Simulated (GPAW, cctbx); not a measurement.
# What bonds do to a routine refinement of Mn₃GaC

Mn₃GaC in the cubic space group Pm3̄m; a = 3.819 Å. X-ray intensities were simulated from a density by PBE in GPAW (a 550 eV cutoff and 6 × 6 × 6 k-points), with known thermal motion and noise (60,000 counts for the strongest reflection, and 1.5 % on top), and then refined in cctbx with spherical atoms, as is usual. The goodness of fit tells how far the misfit exceeds the noise, for three ranges of the data; d is the spacing of the reflecting planes.

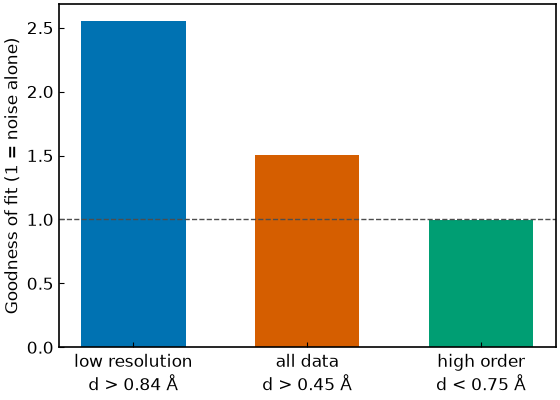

With the low-resolution data alone the goodness of fit is 2.6, with the high-order data 1.0. Electrons moved by bonding scatter mostly to low angles, and spherical atoms can't follow them there. In all three fits the displacement parameters stay within 5 % or three standard uncertainties of the true ones.

```
          data  unique reflections  goodness of fit  R1 (%)
low resolution                  21             2.56    0.49
      all data                  93             1.50    0.53
    high order                  67             0.99    0.50
```

What the underlying runs cost (Mn3GaC), on shared hosts:

| program | run | level | atoms | k-mesh | cutoff | hardware | runs | wall time |
| --- | --- | --- | --- | --- | --- | --- | --- | --- |
| GPAW | SCF and density | PBE, spin-polarised | 5 | 6×6×6 | 550 eV | 4 MPI ranks of Arm Neoverse V1 | 1 | 30 s |
| cctbx | simulated reflections | – | – | – | – | 1 thread of Arm Neoverse V1 | 1 | 0.27 s |
| cctbx | refinement | – | – | – | – | 1 thread of Arm Neoverse V1 | 3 | 0.33 to 0.35 s each |

Each time is that of one step. Some steps read the files of earlier runs, which need not all be listed here.
